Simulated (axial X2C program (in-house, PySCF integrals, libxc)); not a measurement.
**RfNa: relativistic diatomic calculation**

System: RfNa, single determinant with Ω = 3/2.
Method: PBE0, two-component X2C with atomic mean-field Coulomb and Gaunt terms, Rf dyall-cv3z, Na dyall-cv3z (cores contracted) (axial X2C program (in-house, PySCF integrals, libxc)).

Summary:

- outcome: converged
- bond length rₑ: 3.429 Å
- ωₑ: 115.8 cm⁻¹
- energy at the minimum: −38802.02131 hartree
- depth below the fragments: 0.39 eV
- hardware: 1 CPU thread, shared host
- wall time: 10 s

Remarks:

Limits: 5 of the 10 points asked for were kept.

Input:
```
{"zs": [104, 11], "q": 0, "bas": ["dyall-cv3z", "dyall-cv3z"], "levels": ["PBE0", "HF", "PBE50"], "cc": true, "r0": 3.12, "thr": -1.0, "nmax": 90, "npts": 10, "nst": 2, "ntry": 6}
```

The line is the task of a batch: nuclear charges, charge, bases, the levels to run, a first guess of the distance and further settings. This report covers PBE0 with spin-orbit coupling. The log is that of the reference distance 3.444 Å, started from orbitals converged before.

The run was one of a batch that the task file lists, launched with:
```bash
python <driver script> task.json out
```

Output:
```
two-component X2C + atomic mean field  PBE0
basis functions 294  fitting functions 1287  grid points 5090
iter        total energy     max residual
   1     -38802.021306861     2.51e-06
   2     -38802.021306862     4.34e-06
converged
one-electron -52723.88635173  Coulomb 14426.62173047  exact exchange -155.19684430  xc functional -477.77370677  nuclear repulsion 175.77779596  atomic mean-field constant -47.56393049
```

The points of the curve:

| R (Å) | E (hartree) | dipole (D; origin at the first atom, positive when the second is positive) | highest filled (eV) | lowest empty (eV) |
| --- | --- | --- | --- | --- |
| 3.134 | −38802.019055 | 1.58 | −3.38 | −1.65 |
| 3.237 | −38802.020457 | 1.44 | −3.38 | −1.66 |
| 3.341 | −38802.021154 | 1.28 | −3.38 | −1.67 |
| 3.444 | −38802.021307 | 1.10 | −3.38 | −1.69 |
| 3.564 | −38802.021005 | 0.90 | −3.39 | −1.71 |

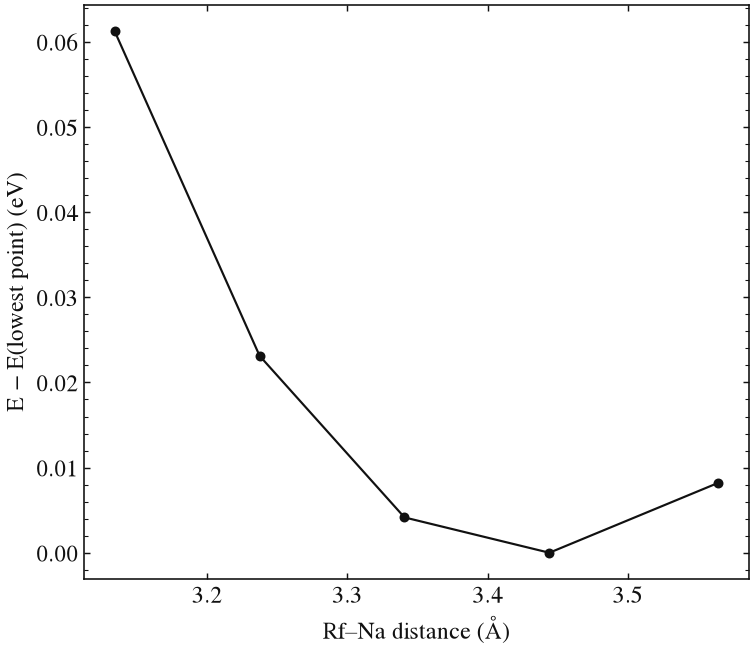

Fig. 1: Energy at 5 bond lengths, for one set of occupations held fixed; the line joins the points. A polynomial of degree 3 through 5 points gives rₑ = 3.429 Å, ωₑ = 115.8 cm⁻¹ and Bₑ = 0.06774 cm⁻¹. The minimum lies 0.39 eV below Rf + Na, each computed as one determinant at the same level.

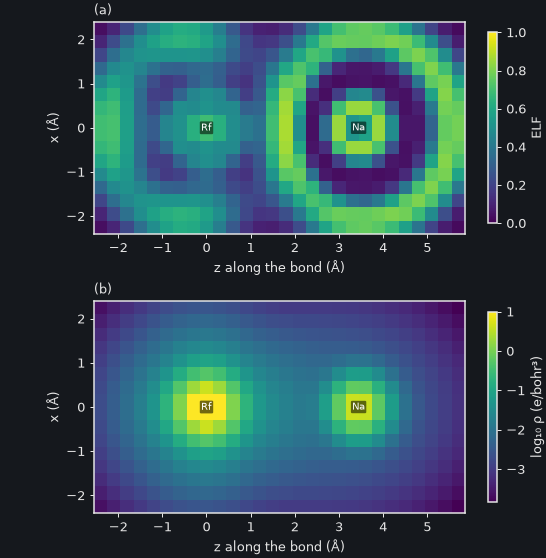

Fig. 2: (a) electron localisation function; (b) electron density on a logarithmic scale, in a plane that holds the axis, at 3.44 Å, on points 0.3 Å apart (one half computed, the other mirrored); the structure near the nuclei is finer than these points.

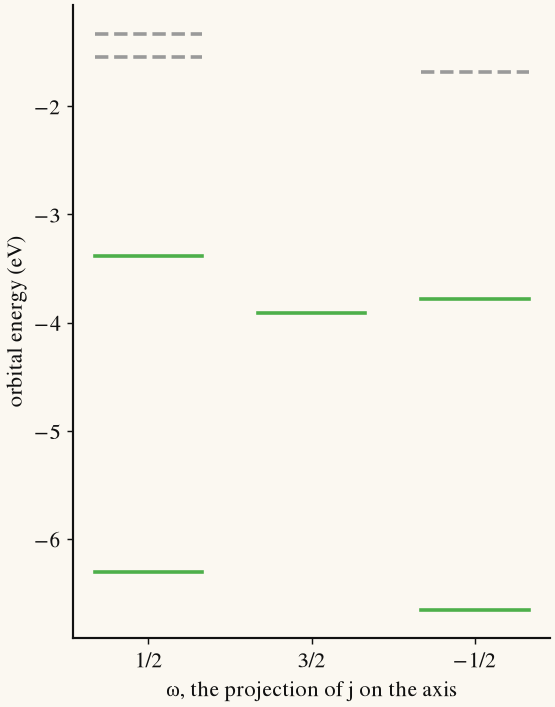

Fig. 3: Orbital energies near the frontier at 3.44 Å, filled (solid) and empty (dashed). The highest filled spinor (1/2; 44 % Na s, 44 % Rf p) lies at −3.38 eV, the lowest empty one (−1/2; 38 % Rf p, 33 % Na s) at −1.69 eV.
